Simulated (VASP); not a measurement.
# States at the surface and inside: Mo(110)

A slab of 7 layers with Mo(110) faces, not relaxed. Calculated in VASP with the LDA functional (a plane-wave cutoff of 300 eV and 16 × 16 × 1 k-points). The map gives each layer's density of states an atom. Energies come in steps of 0.2 eV.

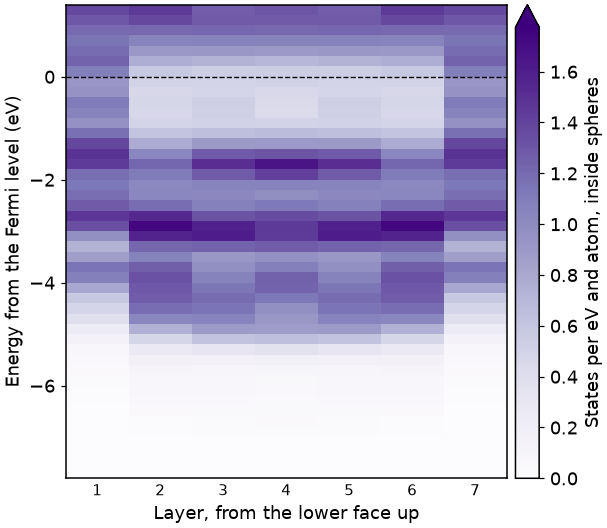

On average between −2 and 0 eV the outermost layers have 1.2 states per eV and atom, the middle layer 0.83. Between 0 and 1 eV the outermost layers have 1.2 states per eV and atom on average, the middle layer 0.89. The run leaves out spin–orbit coupling, which splits some of these bands by up to a few tenths of an eV.

Run time: 83 s on 2 MPI ranks of Intel Xeon 6975P-C (Granite Rapids), shared host (VASP, SCF, bands and DOS, LDA, Mo, 7 atoms, k-mesh 16×16×1, cutoff 300 eV).
